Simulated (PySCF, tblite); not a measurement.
# BBrH₇N₂Si₂ radical: geometry, infrared bands and EPR parameters

What infrared bands and EPR parameters should BBrH₇N₂Si₂ radical (`NB(Br)N([SiH2])[SiH3]`) show?

The runs use tblite 0.8.0 and PySCF 2.14.0, with density-fitted response routines of our own; the level of theory stands in each step. All values are computed, except where a source is named. Atoms count from 0, in the outputs and in this text.

## Step 1: Starting geometry

13 atoms, charge 0, multiplicity 2; geometry from: force field or distance geometry start.

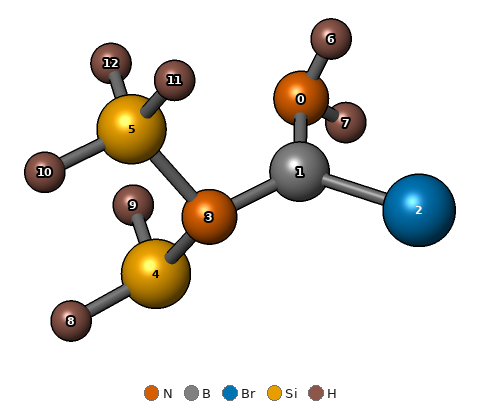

The starting geometry (nitrogen orange, boron grey, bromine blue, silicon amber, hydrogen brown), atoms numbered.

## Step 2: Optimising the geometry with GFN2-xTB

What the job is given:

```
{"job": {"kind": "relax", "xc": "GFN2-xTB", "basis": "xTB"}, "charge": 0, "multiplicity": 2}
N      1.717000     0.096000    -0.809300
B      0.984000     0.783600     0.342600
Br     1.837300     2.357700     1.247600
N     -0.370200     0.287500     0.835300
Si    -0.210700    -1.431100     1.372900
Si    -1.551000     0.346900    -0.512700
H      1.870100     0.831400    -1.542100
H      2.651800    -0.193200    -0.451600
H     -1.489100    -1.909800     1.900700
H      0.195300    -2.275300     0.236300
H     -2.865900    -0.111200    -0.042700
H     -1.669000     1.729700    -0.987800
H     -1.103900    -0.511600    -1.606900
```

Command:

```bash
OMP_NUM_THREADS=1 python probes_run.py task.json out
```

This one command runs all jobs of the session in turn.

What it wrote:

```text
step      E/eV     max force
  0    -495.67984    2.439
  1    -495.89200    1.664
  2    -496.07735    1.334
  3    -496.11183    0.549
  4    -496.14302    0.371
  5    -496.16011    0.612
  6    -496.19200    0.888
  7    -496.23706    0.944
  8    -496.27613    0.723
  9    -496.29737    0.424
 10    -496.31150    0.334
 11    -496.32139    0.343
 12    -496.33595    0.463
 13    -496.35099    0.375
 14    -496.36333    0.284
 15    -496.37276    0.279
 16    -496.38576    0.453
 17    -496.41156    0.723
 18    -496.44833    0.915
 19    -496.48514    0.818
 20    -496.53694    0.462
 21    -496.55596    0.554
 22    -496.58891    0.752
 23    -496.63195    0.744
 24    -496.73475    1.207
 25    -496.76745    0.865
 26    -496.80563    0.577
 27    -496.85011    0.876
 28    -496.91123    1.084
 29    -497.02139    0.983
 30    -497.06002    0.641
 31    -497.08799    0.706
 32    -497.11134    0.475
 33    -497.13936    0.464
 34    -497.17164    0.443
 35    -497.18934    0.456
 36    -497.20573    0.339
 37    -497.21552    0.220
 38    -497.21921    0.191
 39    -497.22289    0.195
 40    -497.22807    0.258
 41    -497.23341    0.255
 42    -497.23822    0.148
 43    -497.24102    0.148
 44    -497.24425    0.203
 45    -497.24916    0.242
 46    -497.25460    0.218
 47    -497.25869    0.149
 48    -497.26082    0.099
 49    -497.26192    0.083
 50    -497.26280    0.107
 51    -497.26370    0.110
 52    -497.26475    0.100
 53    -497.26616    0.124
 54    -497.26808    0.152
 55    -497.27031    0.150
 56    -497.27243    0.128
 57    -497.27439    0.129
 58    -497.27654    0.152
 59    -497.27895    0.181
 60    -497.28140    0.170
 61    -497.28371    0.147
 62    -497.28612    0.130
 63    -497.28900    0.161
 64    -497.29175    0.147
 65    -497.29363    0.110
 66    -497.29483    0.090
 67    -497.29594    0.088
 68    -497.29740    0.122
 69    -497.29933    0.143
 70    -497.30241    0.143
 71    -497.30773    0.260
 72    -497.31582    0.385
 73    -497.32687    0.463
 74    -497.33829    0.331
 75    -497.34567    0.341
 76    -497.35457    0.472
 77    -497.36511    0.291
 78    -497.38664    0.347
 79    -497.40723    0.384
 80    -497.42412    0.598
 81    -497.43224    0.715
 82    -497.43940    0.595
 83    -497.45068    0.404
 84    -497.46216    0.326
 85    -497.47402    0.577
 86    -497.49078    0.556
 87    -497.49775    0.273
 88    -497.50422    0.280
 89    -497.50847    0.185
 90    -497.51082    0.244
 91    -497.51141    0.231
 92    -497.51414    0.099
 93    -497.51511    0.090
 94    -497.51636    0.077
 95    -497.51697    0.068
 96    -497.51747    0.066
 97    -497.51783    0.067
 98    -497.51816    0.051
 99    -497.51847    0.063
100    -497.51877    0.052
101    -497.51900    0.043
102    -497.51914    0.027
103    -497.51921    0.023
104    -497.51926    0.019
105    -497.51932    0.023
106    -497.51940    0.027
107    -497.51950    0.028
108    -497.51958    0.027
109    -497.51962    0.015
110    -497.51964    0.009
```

Along the way: (not every step is listed)

| step | energy from step 0 (eV) | largest force (eV/Å) |
| --- | --- | --- |
| 0 | 0.0000 | 2.4388 |
| 1 | -0.2122 | 1.6638 |
| 2 | -0.3975 | 1.3341 |
| 3 | -0.4320 | 0.5492 |
| 4 | -0.4632 | 0.3713 |
| 5 | -0.4803 | 0.6121 |
| 6 | -0.5122 | 0.8882 |
| 7 | -0.5572 | 0.9436 |
| 8 | -0.5963 | 0.7230 |
| 17 | -0.7317 | 0.7227 |
| 26 | -1.1258 | 0.5771 |
| 35 | -1.5095 | 0.4558 |
| 44 | -1.5644 | 0.2032 |
| 53 | -1.5863 | 0.1237 |
| 62 | -1.6063 | 0.1304 |
| 71 | -1.6279 | 0.2604 |
| 80 | -1.7443 | 0.5982 |
| 89 | -1.8286 | 0.1851 |
| 98 | -1.8383 | 0.0507 |
| 105 | -1.8395 | 0.0234 |
| 106 | -1.8396 | 0.0266 |
| 107 | -1.8397 | 0.0285 |
| 108 | -1.8397 | 0.0274 |
| 109 | -1.8398 | 0.0146 |
| 110 | -1.8398 | 0.0088 |

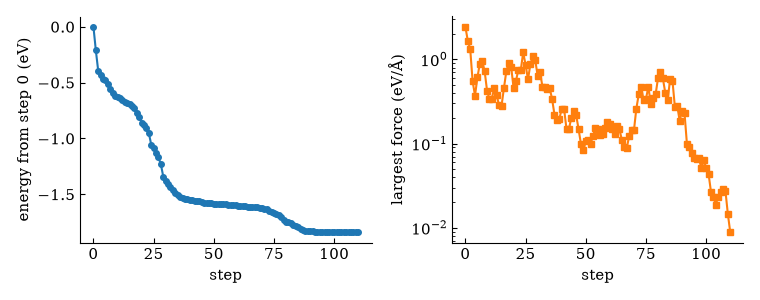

Energy and force, step by step.

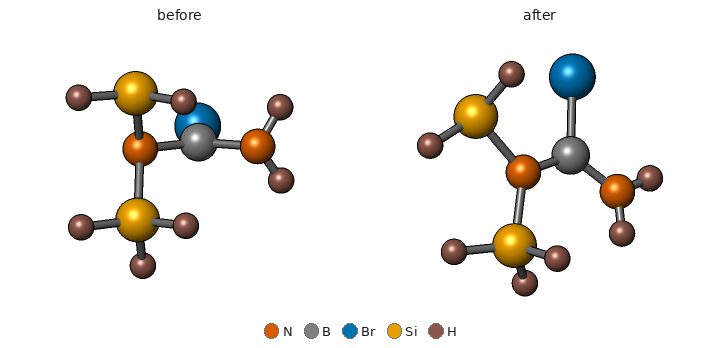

The geometry before (left) and after (right).

Close pairs (by a distance rule), those that changed most:

| bond | before (Å) | after (Å) | change (Å) |
| --- | --- | --- | --- |
| N0–B1 | 1.529 | 1.393 | -0.135 |
| B1–N3 | 1.524 | 1.417 | -0.107 |
| B1–Br2 | 2.006 | 1.912 | -0.094 |
| N3–Si5 | 1.793 | 1.745 | -0.048 |
| N0–H6 | 1.049 | 1.004 | -0.045 |
| N3–Si4 | 1.808 | 1.772 | -0.035 |
| N0–H7 | 1.042 | 1.007 | -0.035 |
| Si5–H10 | 1.470 | 1.457 | -0.013 |

The end geometry stands in the next job.

## Step 3: Harmonic vibrations with GFN2-xTB

What the job is given:

```
{"job": {"kind": "ir", "xc": "GFN2-xTB", "basis": "xTB"}, "charge": 0, "multiplicity": 2}
N      1.641652     1.000133    -0.869364
B      1.141497     0.361585     0.263407
Br     2.367882     0.146497     1.714415
N     -0.178079    -0.136538     0.401553
Si    -0.532029    -1.188074     1.783763
Si    -1.396410     0.215109    -0.797050
H      1.105587     1.162228    -1.702616
H      2.581332     1.356528    -0.924949
H     -1.955026    -1.507017     1.723028
H      0.355168    -2.347198     1.702822
H     -2.689447    -0.041607    -0.177010
H     -1.279267     1.626449    -1.173450
H     -1.167248    -0.647609    -1.962277
```

What it wrote:

```text
mode    cm-1     km/mol
  1      29.8      3.44
  2      73.5      0.24
  3     135.3      4.35
  4     158.6      2.65
  5     202.1      0.48
  6     221.5      1.12
  7     281.5      0.31
  8     296.4      2.98
  9     445.7     21.26
 10     473.2      4.35
 11     488.8      0.58
 12     518.1     97.72
 13     562.9      5.10
 14     577.6     20.99
 15     603.6    198.81
 16     623.2     65.91
 17     664.9     56.64
 18     744.9    111.56
 19     769.6    270.46
 20     789.9    230.35
 21     826.3    424.49
 22     897.1      7.67
 23     946.0    283.91
 24    1142.6    412.51
 25    1379.4    385.59
 26    1527.8    255.30
 27    2219.6    344.44
 28    2241.9    291.39
 29    2256.4    204.57
 30    2266.7    274.08
 31    2318.2    427.87
 32    3499.6     13.30
 33    3545.8      1.04
```

Which atoms move in the most intense modes:

| cm⁻¹ | km/mol | atoms |
| --- | --- | --- |
| 826 | 424.5 | H10 37 %, H11 31 %, H12 15 % |
| 946 | 283.9 | N3 73 % |
| 1143 | 412.5 | B1 43 %, N3 35 %, N0 13 % |
| 1379 | 385.6 | B1 63 %, N3 12 %, H7 10 % |
| 2220 | 344.4 | H12 93 % |
| 2242 | 291.4 | H11 90 % |
| 2267 | 274.1 | H8 87 % |
| 2318 | 427.9 | H10 91 % |

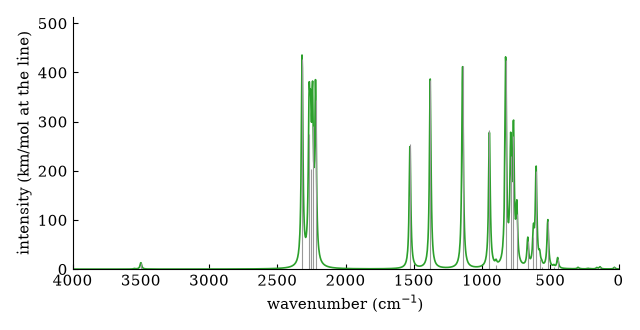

The infrared spectrum from these modes, unscaled. Lines are broadened to a width of 14 cm⁻¹ (Lorentzian).

## Step 4: g tensor and hyperfine couplings: B3LYP/def2-TZVP-core+pcH-1

Same as in step 3 but for these lines:

```diff
@@ -1,2 +1,2 @@
-{"job": {"kind": "ir", "xc": "GFN2-xTB", "basis": "xTB"}, "charge": 0, "multiplicity": 2}
+{"job": {"kind": "epr", "basis": "pcH-1"}, "charge": 0, "multiplicity": 2}
 N      1.641652     1.000133    -0.869364
```

With the program's defaults for keys left out, this is: UKS B3LYP, def2-TZVP-core on Br, pcH-1 on B H N Si, non-relativistic, mean-field spin-orbit, GIAO.

What it wrote:

```text
UKS, coarse grid
  cycle   1  E = -3291.79981706  |g| = 1.61e+00
  cycle   2  E = -3291.68817391  |g| = 8.38e-01
  cycle   3  E = -3291.73446833  |g| = 6.54e-01
  cycle   4  E = -3291.89807853  |g| = 9.34e-02
  cycle   5  E = -3291.90016951  |g| = 4.27e-02
  cycle   6  E = -3291.90091057  |g| = 1.18e-02
  cycle   7  E = -3291.90096695  |g| = 1.72e-03
  cycle   8  E = -3291.90096707  |g| = 6.87e-04
UKS, final grid
  cycle   1  E = -3291.90096449  |g| = 8.50e-04
  cycle   2  E = -3291.90096420  |g| = 1.14e-03
  cycle   3  E = -3291.90096488  |g| = 6.39e-05
  cycle   4  E = -3291.90096489  |g| = 5.59e-05
  cycle   5  E = -3291.90096489  |g| = 1.41e-05
E = -3291.90096489 Eh   <S^2> = 0.7513 (exact 0.7500)
g shifts (ppm)      1          2          3
  rmc          -146       -146       -146
  gc             57         41         34
  oz_so          19       1154       6153
  total         -69       1048       6043
hyperfine (MHz)  atom isotope    a_iso     a_fc   dipolar eigenvalues
    0   14N       1.25       1.26     -0.54     -0.35      0.89
    1   11B       3.25       3.26     -1.49     -0.30      1.79
    2  79Br      25.35      25.76    -19.37    -17.73     37.10
    3   14N       6.30       6.27     -3.90     -3.77      7.67
    4  29Si    -601.26    -602.34   -159.62     79.17     80.46
    5  29Si     -10.05     -10.06     -1.43      0.58      0.85
    6    1H      -0.86      -0.86     -1.05     -0.55      1.60
    7    1H      -0.75      -0.75     -0.95     -0.65      1.60
    8    1H      68.90      68.89     -8.92      0.61      8.31
    9    1H      82.87      82.85     -8.51      0.64      7.87
   10    1H       6.47       6.47     -1.74     -1.19      2.93
   11    1H       0.70       0.70     -1.02     -0.94      1.96
   12    1H       6.14       6.14     -1.13     -0.97      2.11
```

It took 2.7 min on 1 thread of Arm Neoverse V2, shared host; peak memory 1.4 GiB.

Principal g values 2.00225, 2.00337, 2.00836; g(iso) = 2.00466, against 2.00232 for a free electron.

Mean a(iso) over the nuclei that a row names, and the largest dipolar term of the row (other rows stand at the frozen geometry):

| nuclei | isotope | a(iso) (MHz) | a(iso) (G, at g = 2.0023) | largest dipolar term (MHz) |
| --- | --- | --- | --- | --- |
| Si4 | 29Si | -601.3 | -214.5 | -159.6 |
| H8, H9 | 1H | 75.9 | 27.1 | -8.9 |
| Br2 | 79Br | 25.4 | 9.0 | 37.1 |
| Si5 | 29Si | -10.1 | -3.6 | -1.4 |
| N3 | 14N | 6.3 | 2.2 | 7.7 |
| H10, H11, H12 | 1H | 4.4 | 1.6 | 2.9 |
| B1 | 11B | 3.3 | 1.2 | 1.8 |
| N0 | 14N | 1.3 | 0.4 | 0.9 |
| H6, H7 | 1H | -0.8 | -0.3 | 1.6 |

Mulliken spin populations:

N0 0.01; B1 0.00; Br2 0.01; N3 0.04; Si4 0.88; Si5 0.00; H6 0.00; H7 0.00; H8 0.02; H9 0.03; H10 0.00; H11 0.00; H12 0.01

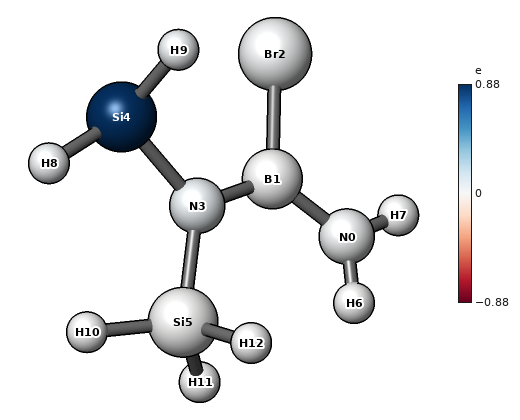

Mulliken spin populations, as colours on the atoms.

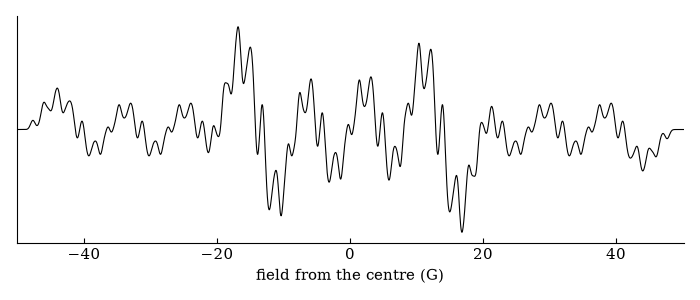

First-order isotropic spectrum (first derivative, main isotopes with spin only, couplings over 0.8 MHz, Gaussian width 0.3 G; couplings of the frozen geometry, rotation of groups not averaged beyond the rows shown).

The fields below are evaluated on a grid from the run's orbitals.

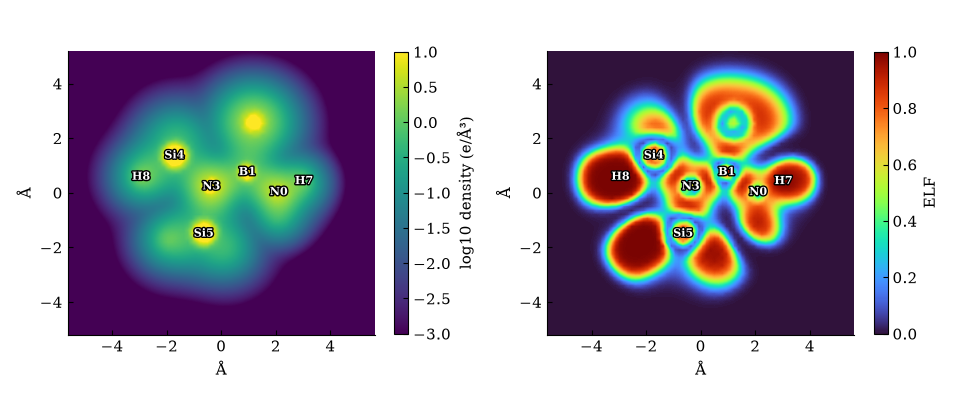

Density (left) and ELF (right) in a plane through or near 7 of the atoms.

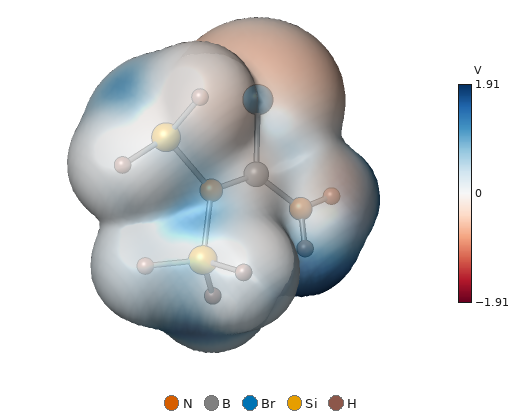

The potential that a unit positive charge feels on the 0.002 e/bohr³ surface, from -0.58 V near Br2 to 1.91 V near H6.

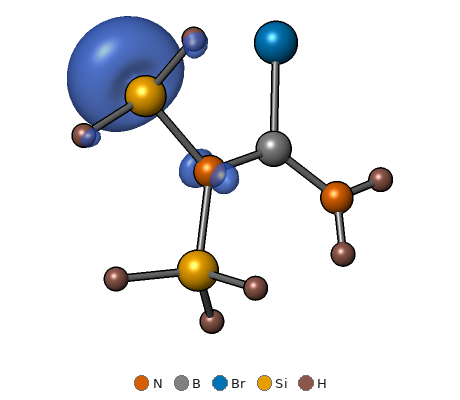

Spin density at ±0.06 e/Å³ (alpha excess blue, beta excess red).

## Step 5: Results

| quantity | value |
| --- | --- |
| strongest single infrared mode (GFN2-xTB) | 2318 cm⁻¹, 428 km/mol |
| zero-point energy (GFN2-xTB) | 48.2 kcal/mol |
| g(iso) (B3LYP) | 2.00466 |
| ⟨S²⟩ | 0.751 (exact 0.75) |
| largest a(iso) (averaged by class) | 29Si on Si4, -601.3 MHz |
| potential on the surface of density 0.002 e/bohr³, 1st and 99th percentile | -0.58 V and 1.91 V |

The optimisation took 110 steps and gained 1.840 eV; among the close pairs (by a distance rule), N0–B1 changed most, from 1.529 to 1.393 Å. No mode is imaginary among the 33: a minimum at this level. The strongest single mode, at 2318 cm⁻¹, moves mainly H10. Unscaled tight-binding wavenumbers are off by several per cent, some by more. Its intensities can rank the bands wrongly. Most of the unpaired spin sits on Si4 (0.88 e). The isotropic g lies 2.3 ppt above the free-electron value. The hyperfine terms hold no scalar relativity, which the heavier nuclei need. The conformer search found further structures of the same energy, which may be mirror or relabelled copies of this one.
